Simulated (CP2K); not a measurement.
# Core excitations of aniline at the N K edge

The N K edge of one free molecule of aniline (C₆H₇N), computed by linear-response time-dependent DFT in CP2K (PBE with 45 % exact exchange, aug-cc-pVDZ basis) at a relaxed geometry; the core level is corrected by the GW2X method. Each line is drawn as a Gaussian of 0.6 eV full width. The dashed line marks the ionisation threshold.

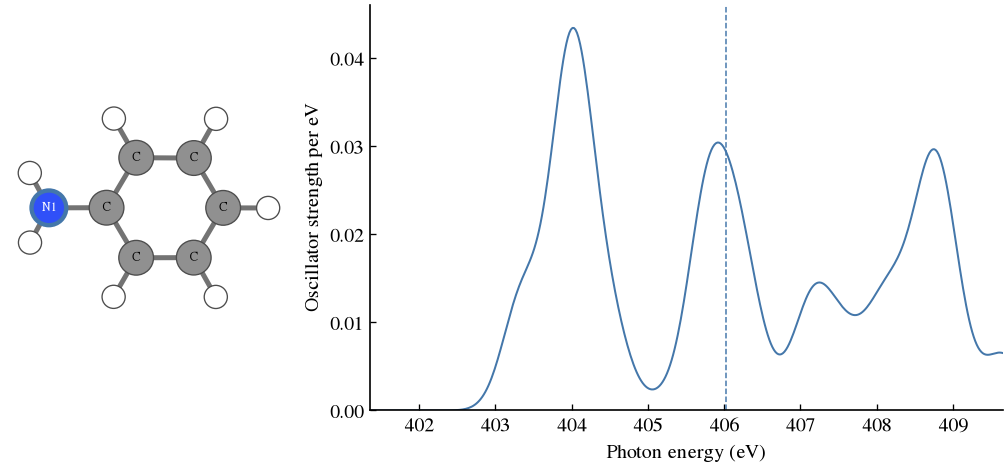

The first maximum lies at 404.0 eV, 2.0 eV below the threshold at 406.0 eV. N 1s lines computed in this way usually lie within about 1 eV of measured ones; vibrations are left out. Lines above the threshold stand for a continuum and depend on the basis set.

Run time: 23 s on 4 threads of Arm Neoverse V1, shared host (CP2K, core-level spectrum, PBEh(45%), all-electron, C6H7N, 14 atoms, basis aug-cc-pVDZ).
